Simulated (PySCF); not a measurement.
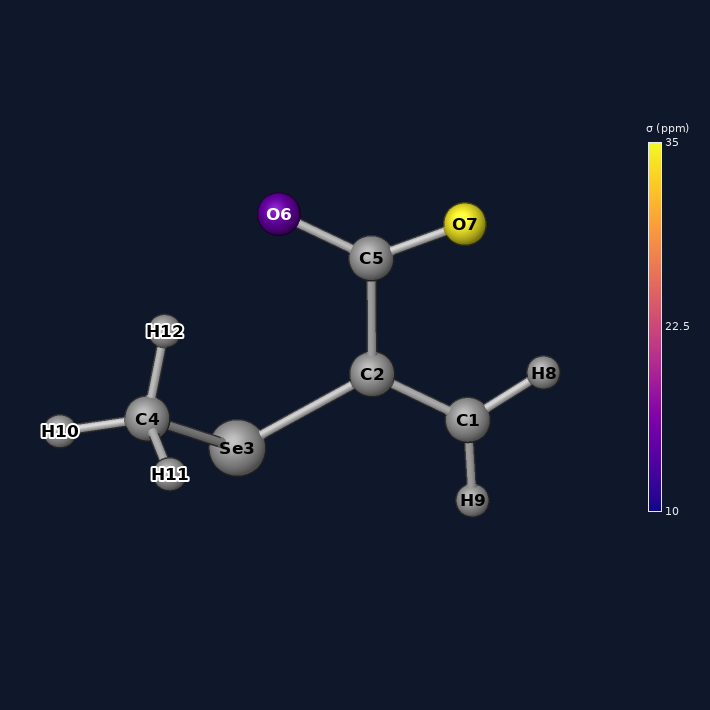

Atoms are coloured by their isotropic NMR shieldings (O only, the others grey). State: charge −1, singlet. The geometry was computed by an optimisation with PBE0-D3(BJ)/def2-SVP. No frequency run is at hand to confirm it as a minimum. Method: GIAO PBE0/pcSseg-1 NMR shielding, non-relativistic, IEF-PCM methanol (PySCF 2.14.0).

Give the isotropic NMR shieldings of the O atoms atom by atom.

| atom | σ (ppm) |
| --- | --- |
| O6 | 15.0 |
| O7 | 34.2 |

Time and hardware: the PBE0/pcSseg-1 NMR shielding run behind this needed 17 s of wall time on one thread of Intel Xeon 6975P-C. Shared host.
